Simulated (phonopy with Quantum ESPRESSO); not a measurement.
# How the atoms of WSeS vibrate

A single layer of WSeS with a hexagonal cell, 3.2 Å from its lowest to its highest nuclei, with a = 3.186 Å in the plane. Drawn are three of the zone-centre modes. The arrows give direction and relative size of each atom's displacement. Modes computed with LDA in Quantum ESPRESSO and phonopy by finite displacements in a 1 × 1 × 1 supercell.

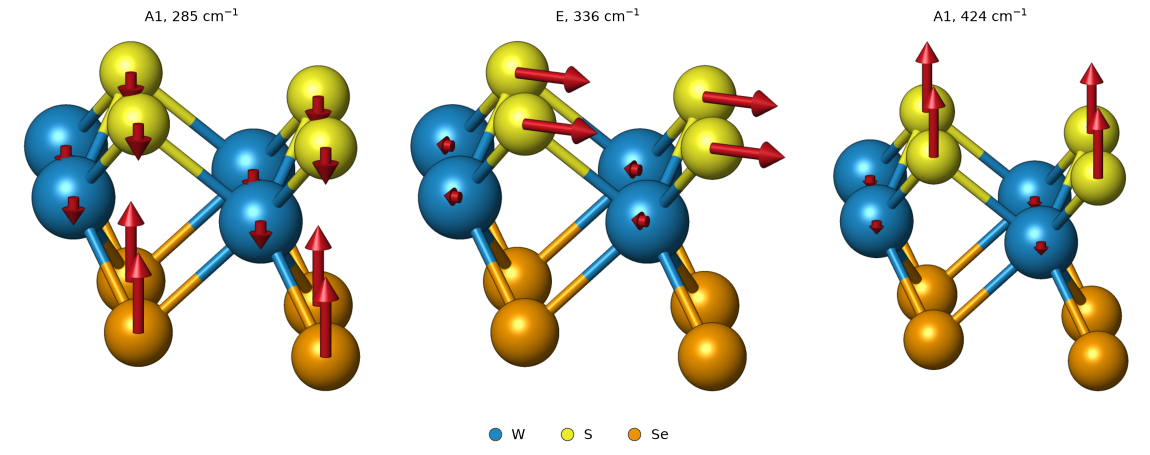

The A1 mode at 285 cm⁻¹: Se has 73 % of the kinetic energy. The E mode at 336 cm⁻¹ is twofold, so the motion can also point elsewhere; in it S has 76 % of the kinetic energy. The A1 mode at 424 cm⁻¹: S has 83 % of the kinetic energy.

The run (Quantum ESPRESSO, forces on displaced supercells, LDA, WSeS, 3 atoms, k-mesh 9×9×1, supercell 1×1×1) took 2 min on 4 threads of Arm Neoverse V1, shared host.

[This study's Quantum ESPRESSO runs used version 7.5.]
